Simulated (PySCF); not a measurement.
## Run report: CGaNS, geometry relaxation

The run: geometry relaxation of CGaNS. Method and program: PBE0-D3(BJ)/def2-TZVPD geometry optimisation, gas phase (PySCF 2.14.0).

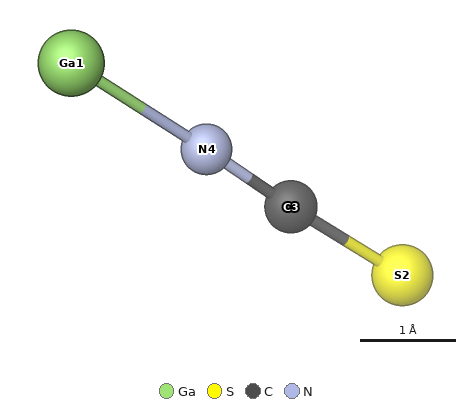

**Figure 1.** The input geometry (ball-and-stick view, seen at an oblique angle; atoms are numbered from 1 in the order of the input). Sticks mark near contacts. Bond lengths as drawn: C–N 1.20 Å, C–S 1.56 Å and Ga–N 1.92 Å.

### Input file
```
{"job": {"xc": "PBE0", "basis": "def2-TZVPD", "d3": "d3bj", "grid": 3, "kind": "geom", "shake": 0.01}, "charge": 0, "multiplicity": 1, "parts": [{"atoms": "0-0", "charge": 1, "multiplicity": 1}, {"atoms": "1-3", "charge": -1, "multiplicity": 1}]}
Ga     0.399726     0.178818     1.803941
S      0.975197    -3.597807    -0.901276
C      0.760692    -2.333375    -0.012320
N      0.660459    -1.361055     0.678863
```

The first line tells a small driver script what to run in PySCF; the rest is the geometry in Å.

Machine: 1 CPU thread, shared host.

Launched with:
```bash
OMP_NUM_THREADS=1 python <driver script> task.json out
```

### Log
```
step   0  E = -2415.48864364  max force = 0.017931
step   1  E = -2415.48883165  max force = 0.006693
step   2  E = -2415.48905350  max force = 0.002605
step   3  E = -2415.48909406  max force = 0.000180
step   4  E = -2415.48909423  max force = 0.000174
optimisation converged
```

### Trajectory as extended XYZ (Å, eV, eV/Å), 5 frames, from step=0 to step=4
```
4
Properties=species:S:1:pos:R:3:forces:R:3 step=0 energy=-65728.79391
Ga    0.3997    0.1788    1.8039    0.0163  -0.1193  -0.0879
S     0.9752   -3.5978   -0.9013   -0.0408  -0.5764  -0.4237
C     0.7607   -2.3334   -0.0123    0.1786   0.9220   0.6930
N     0.6605   -1.3611    0.6789   -0.1541  -0.2263  -0.1813
4
Properties=species:S:1:pos:R:3:forces:R:3 step=1 energy=-65728.79903
Ga   -0.0135    0.1226    1.6946   -0.0103   0.0379   0.0267
S     1.1679   -3.5835   -0.8574    0.1630  -0.0688  -0.0253
C     0.9380   -2.3076    0.0346   -0.3441   0.0467  -0.0183
N     0.7036   -1.3449    0.6976    0.1915  -0.0158   0.0170
4
Properties=species:S:1:pos:R:3:forces:R:3 step=2 energy=-65728.80506
Ga   -0.0026    0.1283    1.7005   -0.0009   0.0128   0.0093
S     1.1868   -3.5850   -0.8558    0.0613  -0.0092   0.0027
C     0.9174   -2.3102    0.0295   -0.1340   0.0196  -0.0062
N     0.6944   -1.3465    0.6951    0.0735  -0.0232  -0.0058
4
Properties=species:S:1:pos:R:3:forces:R:3 step=3 energy=-65728.80617
Ga    0.0051    0.1316    1.7040    0.0035  -0.0005   0.0000
S     1.1993   -3.5851   -0.8540    0.0001   0.0015   0.0012
C     0.9039   -2.3120    0.0262    0.0056  -0.0050  -0.0028
N     0.6878   -1.3479    0.6930   -0.0093   0.0039   0.0015
4
Properties=species:S:1:pos:R:3:forces:R:3 step=4 energy=-65728.80617
Ga    0.0055    0.1318    1.7041    0.0031   0.0004   0.0006
S     1.1999   -3.5851   -0.8538   -0.0005   0.0009   0.0007
C     0.9036   -2.3121    0.0261    0.0064  -0.0012   0.0001
N     0.6871   -1.3480    0.6929   -0.0089   0.0000  -0.0013
```

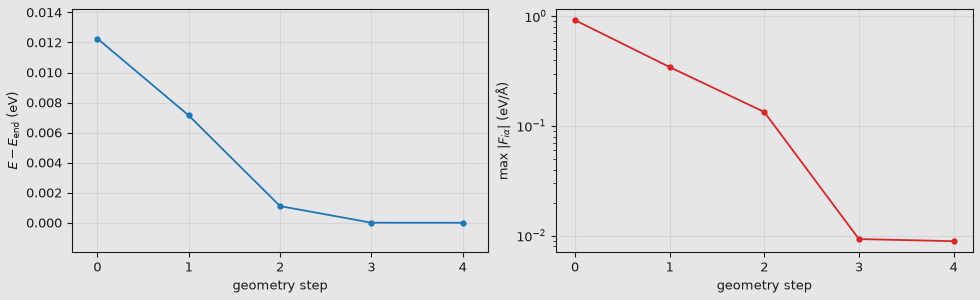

**Figure 2.** Progress of the relaxation, step by step (steps are counted from 0).

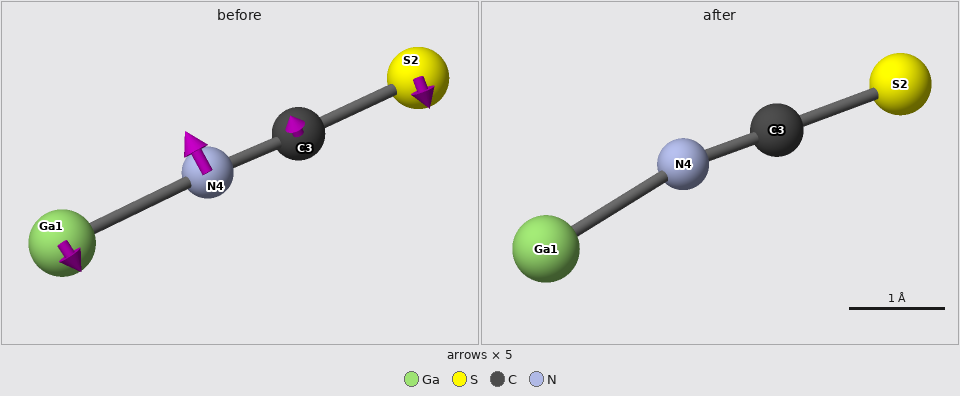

**Figure 3.** Before (left) and after (right) the relaxation, at one scale (ball-and-stick view, seen at a tilt). The pink arrows give the displacements, magnified 5 times. Over 4 geometry steps the energy falls by 0.012 eV. Largest force component: 0.92 eV/Å at the start, 0.0089 eV/Å at the end. N4 moves most after the best rigid fit: 0.10 Å. By element the largest moves are N 0.10 Å, Ga 0.07 Å, S 0.07 Å, C 0.05 Å. Among the contacts that change: S2–C3 1.560 → 1.576 Å, Ga1–N4 1.925 → 1.917 Å, C3–N4 1.197 → 1.192 Å. Among the angles that change: Ga1–N4–C3 176.9° → 169.6°, S2–C3–N4 176.9° → 179.6°. (Atoms are counted from 1 in the order of the input.)

### Summary

- outcome: converged
- total energy: −2415.489094 hartree
- dipole moment: 3.29 D
- point group: Cs
- wall time: 84 s
- peak memory: 0.65 GiB

Hardware used: one thread of Arm Neoverse N1. The machine was shared with other jobs.
